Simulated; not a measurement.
TiRuSi: single-point calculation

- system: TiRuSi (P-6m2, 6 atoms in the cell)
- method: DFT PBE, scalar-relativistic, plane waves, PAW, no spin polarisation

The structure was made by a generator, so it may or may not be a known phase. Figures and captions count atoms from 1; the log counts them from 0 in places.

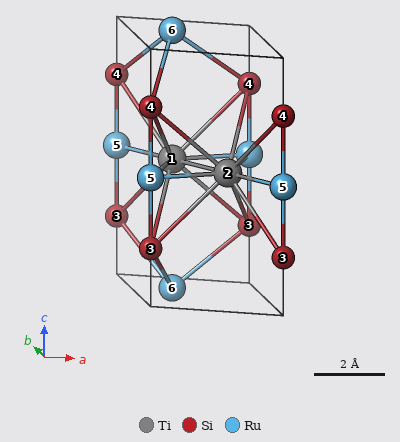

Figure 1. The structure (ball-and-stick view of the cell of the calculation, seen slightly off an axis; atoms are numbered from 1 in the order of the input). An atom can appear more than once, as a periodic image. Near neighbours in the periodic cell (some may lie outside the picture): Ti has 3 Ru at 2.28 Å, 6 Si at 3.10 Å and 3 Ti at 2.28 Å; Si has 4 Ru at 2.09 to 2.85 Å and 6 Ti at 3.10 Å; Ru has 2 Si at 2.09 Å and 6 Ti at 2.28 Å; Ru has 6 Si at 2.85 Å.

The input
```yaml
crystal:
  lattice:
    - [3.95294381, 0.0, 0.0]
    - [-1.9764719, 3.42334976, 0.0]
    - [0.0, 0.0, 7.60978869]
  atoms:
    - { symbol: Ti, position: [0.33333333, 0.66666667, 0.5] }
    - { symbol: Ti, position: [0.66666667, 0.33333333, 0.5] }
    - { symbol: Si, position: [0.0, 0.0, 0.22521537] }
    - { symbol: Si, position: [0.0, 0.0, 0.77478463] }
    - { symbol: Ru, position: [0.0, 0.0, 0.5] }
    - { symbol: Ru, position: [0.33333333, 0.66666667, 0.0] }
basis:
  ecutwfc: 420
kpoints:
  mp_grid: { grid: [6, 6, 2] }
hamiltonian:
  xc: pbe
scf:
  occupations: { method: gaussian, width: 0.1 }
  lower_state_search: "off"
output:
  forces: true
  stress: true
  eigenvalues: true
```

Run on 1 thread of Arm Neoverse V2, 24 GiB of memory available, shared host.

Launch command:
```bash
dft run input.yaml --threads 1 --pin off --max-ram 2560MiB --backend cpu --events-out ev --progress --plain --runs-dir out
```

What the program printed
```
Engine: dft, aarch64-unknown-linux-gnu
Pseudopotentials: kind: paw
Pseudopotential: Ti, paw, valence charge 12, recommended cutoff 420 eV (normal), Ti.paw
Pseudopotential: Si, paw, valence charge 4, recommended cutoff 420 eV (normal), Si.paw
Pseudopotential: Ru, paw, valence charge 16, recommended cutoff 420 eV (normal), Ru.paw
Functional definition: PBE
  parameter kappa = 0.804
  parameter beta = 0.06672455060314922
  exchange = pbe_x(kappa = kappa, mu = beta*pi^2/3)
  correlation = pbe_c(beta = beta)
Crystal: 6 atoms, lattice volume = 102.978 Å³
Basis set: ecut = 420 eV, 2029 PW (Γ), exchange–correlation on 54×54×108 points (8 copies of the dense FFT grid, shifted against one another)
Bands: 39, of which v1, the nominal top of the filled ones, is band 32 counted from 1 (31 counted from 0)
Symmetry: 12 space group operations
Space group: P-6m2 (ITA 187), of the structure as read, at distance tolerance 4.7e-5 Å
k-points: 14 of 72 (time reversal used)
Non-local potential: Ti, projectors of the file, l = 0: 3, l = 1: 2, l = 2: 3, l = 3: 1
Non-local potential: Si, projectors of the file, l = 0: 2, l = 1: 2, l = 2: 2
Non-local potential: Ru, projectors of the file, l = 0: 3, l = 1: 2, l = 2: 2, l = 3: 1
PAW form: soft (Blöchl's): semilocal exchange-correlation on the pseudo side does not see the compensation charge
PAW one-centre angular grid: Ti, 590 points (default); XC on 64 Gauss nodes
PAW one-centre angular grid: Si, 110 points (default); XC on 64 Gauss nodes
PAW one-centre angular grid: Ru, 590 points (default); XC on 64 Gauss nodes
Initial density: superposition of atomic densities (neutral atoms: chi_scale 0, normalization atom), corrected by the library's trained network
Initial wavefunctions: pseudopotential atomic-orbital guess
Functional: x = pbe(κ = 0.804, μ = 0.2195149727645171), c = pbe(β = 0.06672455060314922)
SCF iter   1: F=—  HF=-18019.541935 eV  |F-HF|=—  |Δ(HF+E_count)|=         —  Δρ=2.92e-2  dr2=4.12e0  ethr=1.77e-3  ⟨swp⟩=5.8  Hψ=2005  notcnv=0
preconditioner: auto → Kerker (q_TF=auto, 2.520 Å⁻¹)  [metal: Δε(μ)=0.038 eV  Ē_g=4.658 eV  σ=0.100 eV  W_gap=0.21  n_scr=36 (ndim 8)  ℏωp=20.7 eV  f_vac=0.000  D(μ)=6.39/eV (n_scr^D=68)]
SCF iter   2: F=—  HF=-18019.424031 eV  |F-HF|=—  |Δ(HF+E_count)|=   1.18e-1  Δρ=1.65e-2  dr2=1.46e0  ethr=1.77e-3  ⟨swp⟩=1.2  Hψ=661  notcnv=0  defer=1
SCF iter   3: F=—  HF=-18019.350200 eV  |F-HF|=—  |Δ(HF+E_count)|=   7.38e-2  Δρ=2.38e-3  dr2=4.29e-2  ethr=1.77e-3  ⟨swp⟩=2.0  Hψ=573  notcnv=0  defer=1
SCF iter   4: F=—  HF=-18019.348723 eV  |F-HF|=—  |Δ(HF+E_count)|=   1.48e-3  Δρ=7.79e-4  dr2=8.64e-4  ethr=6.70e-5  ⟨swp⟩=1.2  Hψ=664  notcnv=0  defer=12
SCF iter   5: F=—  HF=-18019.348690 eV  |F-HF|=—  |Δ(HF+E_count)|=   3.28e-5  Δρ=2.61e-4  dr2=1.81e-4  ethr=1.35e-6  ⟨swp⟩=2.0  Hψ=749  notcnv=0  defer=12
SCF iter   6: F=—  HF=-18019.348658 eV  |F-HF|=—  |Δ(HF+E_count)|=   3.27e-5  Δρ=9.11e-5  dr2=3.10e-5  ethr=2.82e-7  ⟨swp⟩=2.0  Hψ=737  notcnv=0  defer=12
SCF iter   7: F=—  HF=-18019.348620 eV  |F-HF|=—  |Δ(HF+E_count)|=   3.74e-5  Δρ=5.00e-5  dr2=4.36e-6  ethr=4.84e-8  ⟨swp⟩=2.1  Hψ=670  notcnv=0  defer=12
SCF iter   8: F=—  HF=-18019.348620 eV  |F-HF|=—  |Δ(HF+E_count)|=   1.13e-7  Δρ=1.66e-5  dr2=2.79e-7  ethr=6.81e-9  ⟨swp⟩=2.0  Hψ=681  notcnv=0  defer=12
SCF iter   9: F=-18019.348620 eV  HF=-18019.348620 eV  |F-HF|=8.70e-9  |Δ(HF+E_count)|=  5.49e-10  Δρ=4.87e-6  dr2=2.68e-8  ethr=1.56e-10  ⟨swp⟩=9.7  Hψ=2277  notcnv=0
SCF 1 converged in 9 iterations: F = -18019.348620 eV  dr2 = 2.68e-8
  greatest PAW one-centre occupation: 0.999 electrons in one spin orbital (limit 2), on the Ru atom at site 4 (counted from 0), in its partial waves of l = 0
SCF converged after 9 iterations
Free energy (F): -18019.348620 eV
Harris-Foulkes:  -18019.348620 eV  (|F-HF|=8.70e-9)
Internal energy: -18019.318642 eV  (E = F + TS)
E sigma→0 (E₀):  -18019.333631 eV
Entropy (-TS):   -0.029978 eV (-4.996 meV/atom)
Fermi energy:    12.977082 eV
--- Per-component energies (eV) ---
  E_band       = -705.065344
  E_kinetic    = 1693.840443
  E_local      = -8453.203293  (includes V_loc(G=0)·N_el)
  E_nonlocal   = 770.134225
  E_hartree    = 3458.008680
  E_xc         = -692.402008
  E_vxc        = -823.911003  (∫ρ·V_xc dr)
  E_paw        = -10053.422462  (= ΣΔE_a)
  E_vpaw       = -807.948374  (= ΣTr[D̂ρ^β])
  E_aug_tail   = -0.000082  (compensation charges beyond the density's cutoff)
  E_ewald      = -4742.274145
  E_smearing   = -0.029978  (= −TS)
  E_closure    = -0.000000  (closes the sum)
  Σ components = -18019.348620   (vs F -18019.348620, Δ=0.00e0)
--- Forces (eV/Å), atoms counted from 1 ---
  atom   1  Ti    -0.00000000    -0.00000000     0.00000000
  atom   2  Ti     0.00000000     0.00000000     0.00000000
  atom   3  Si    -0.00000000     0.00000000    -7.28930897
  atom   4  Si    -0.00000000     0.00000000     7.28930897
  atom   5  Ru     0.00000000    -0.00000000     0.00000000
  atom   6  Ru    -0.00000000     0.00000000     0.00000000
  max |Σ_I F_I| component: 7.86e-17 eV/Å
--- Stress (GPa, compression-positive) ---
       37.005834       0.000000       0.000000
        0.000000      37.005834       0.000000
        0.000000       0.000000      15.460969
  P = ⅓ Tr σ = 29.8242 GPa (298.242 kbar)
--- Band table (eV; the first three rows and the last of 14) ---
  k-point 0: bands = ["-60.2314", "-59.0310", "-43.8991", "-43.1071", "-30.6668", "-30.5503", "-30.5503", "-29.0524", "-28.9985", "-28.9985", "-20.9527", "-20.9527", "-20.1778", "-19.6126", "-19.0298", "-19.0298", "3.1181", "5.2693", "7.5132", "7.9361", "8.2336", "8.2336", "10.1689", "10.1689", "11.3116", "11.3116", "11.5563", "11.6354", "11.6354", "12.2179", "12.2179", "12.5675", "12.5675", "13.5655", "13.6443", "13.6467", "13.6467", "15.6870", "16.0534"]
  k-point 1: bands = ["-60.2314", "-59.0310", "-43.8991", "-43.1071", "-30.6668", "-30.5504", "-30.5504", "-29.0524", "-28.9985", "-28.9985", "-20.9527", "-20.9527", "-20.1778", "-19.6126", "-19.0298", "-19.0298", "3.4886", "4.3614", "7.5628", "8.2282", "8.2282", "9.7315", "10.1637", "10.1637", "10.4997", "11.5226", "11.5226", "11.6338", "11.6338", "11.9528", "11.9528", "12.5947", "12.5947", "12.6422", "13.5829", "13.6541", "13.6541", "15.6216", "16.1051"]
  k-point 2: bands = ["-60.2301", "-59.0309", "-43.8655", "-43.1577", "-30.6651", "-30.5610", "-30.5217", "-29.0521", "-29.0009", "-28.9991", "-20.9199", "-20.7968", "-20.1517", "-19.6454", "-19.2054", "-19.0289", "3.3530", "5.4262", "7.7874", "7.9335", "7.9892", "8.3434", "9.3002", "9.6836", "10.7459", "11.4962", "11.5919", "11.6695", "11.7333", "12.4050", "12.5402", "12.5952", "12.6611", "13.4234", "13.6499", "13.6959", "13.8491", "15.1321", "15.6411"]
  k-point 13: bands = ["-60.2257", "-59.0306", "-43.5963", "-43.4899", "-30.6594", "-30.4919", "-30.4917", "-29.0511", "-29.0056", "-29.0049", "-21.1695", "-19.9847", "-19.9469", "-19.8667", "-19.8367", "-18.8861", "4.5652", "5.7863", "7.2921", "7.3897", "7.4995", "7.5024", "8.4112", "9.6889", "10.0368", "10.1542", "10.3038", "11.2516", "11.6304", "12.7020", "12.8174", "12.9171", "13.0164", "13.8607", "14.8335", "14.9316", "14.9622", "15.3589", "15.4548"]
```

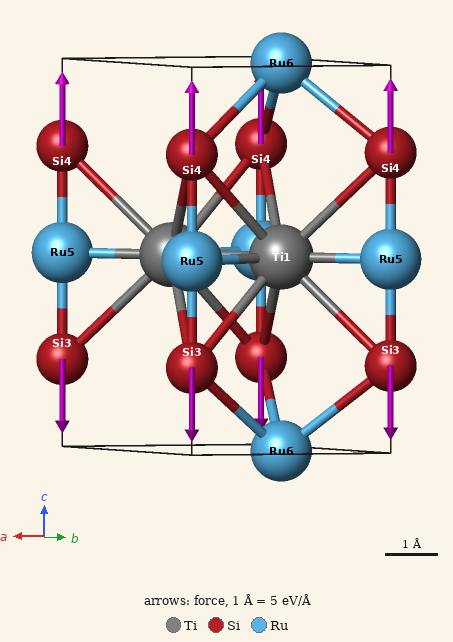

Figure 2. Forces on the atoms as pink arrows (ball-and-stick view of the cell of the calculation, seen at an oblique angle; atoms are numbered from 1 in the order of the input). The largest act on Si3, Si4 (7.29 eV/Å). The geometry is not a stationary point of this energy.

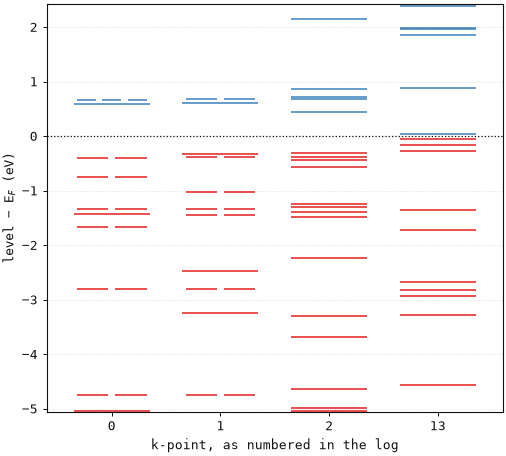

Figure 3. Kohn–Sham levels near the Fermi level (dotted) at the few k-points that the log prints; levels within 0.02 eV of each other stand side by side. The system is metallic on the full mesh.

Results in brief

| quantity | value |
| --- | --- |
| outcome | converged |
| space group (tolerance 0.01 Å) | P-6m2 (187) |
| electrons treated | 64 |
| free energy | −18019.3486 eV |
| Fermi energy | 12.977 eV |
| gap on the k-point mesh | none (metallic) |
| pressure | 29.82 GPa |
| largest force (length of the vector) | 7.289 eV/Å |
| wall time | 4.8 s |
| peak memory | 0.34 GiB |
